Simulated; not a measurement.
Take the following structure.

```
CELL_PARAMETERS angstrom
6.46229 0.00000 0.00000
0.00000 6.46229 0.00000
0.00000 0.00000 6.46229
ATOMIC_POSITIONS crystal
Th 0.50000 0.00000 0.00000
Sb 0.00000 0.00000 0.00000
Th 0.50000 0.50000 0.50000
Sb 0.00000 0.50000 0.50000
Th 0.00000 0.00000 0.50000
Sb 0.50000 0.00000 0.50000
Th 0.00000 0.50000 0.00000
Sb 0.50000 0.50000 0.00000
```

What does this file describe?

Answer. The stoichiometry is ThSb. Symmetry: Fm-3m (No. 225), face-centred cubic lattice. Prototype: rock salt (NaCl type). Counting shared atoms by their share gives 4 Th, 4 Sb, or 8 atoms. Each Th atom is coordinated by six Sb in an octahedral arrangement at 3.23 Å. The neighbours of Sb are six Th in an octahedral arrangement at 3.23 Å. The bonds build a three-dimensional framework.

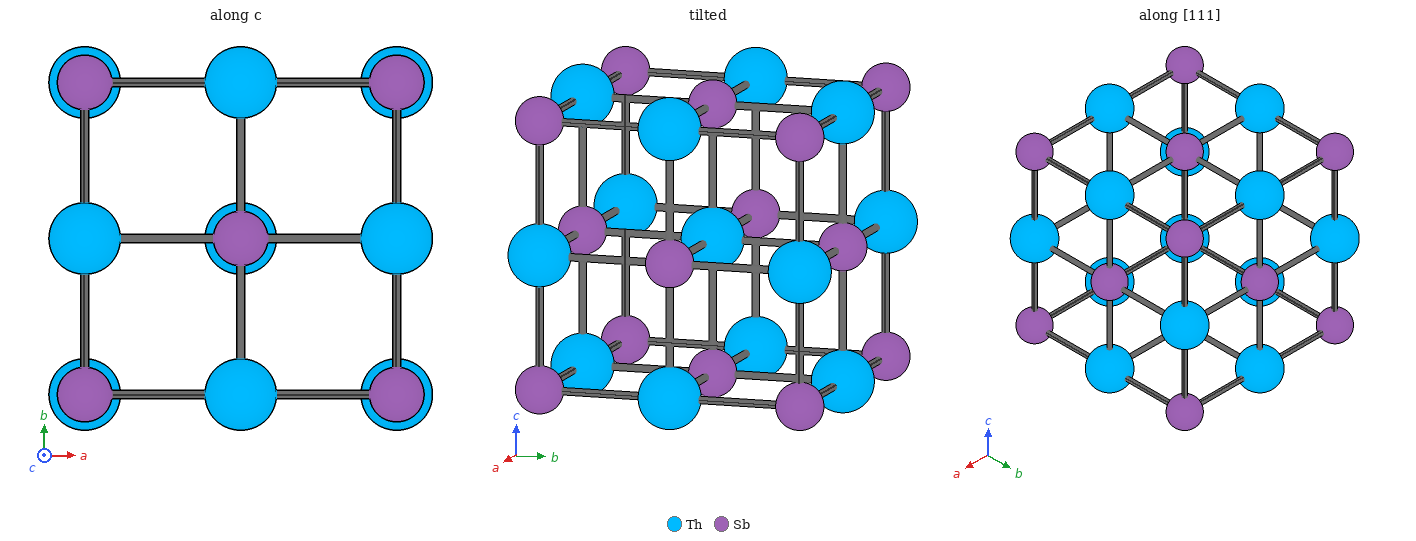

Ball-and-stick drawing of the structure, looking along the c axis, slightly off an axis and along [111]. The conventional unit cell is outlined; an atom on or near a face, edge or corner is repeated at each equivalent position.

Provenance: a structure listed in the Materials Project. The cell was then strained or its atoms displaced on purpose. It was run through an electronic-structure code as a DFT input.

At this level of theory the cell isn't at rest (stretched, at -7 GPa), so its distances can differ from those at equilibrium, the more so the softer the solid.

Run time: a run of the calculation behind this (2 atoms in its input) took 8.5 s (wall time) on one thread (processor not recorded). The program was a development build.
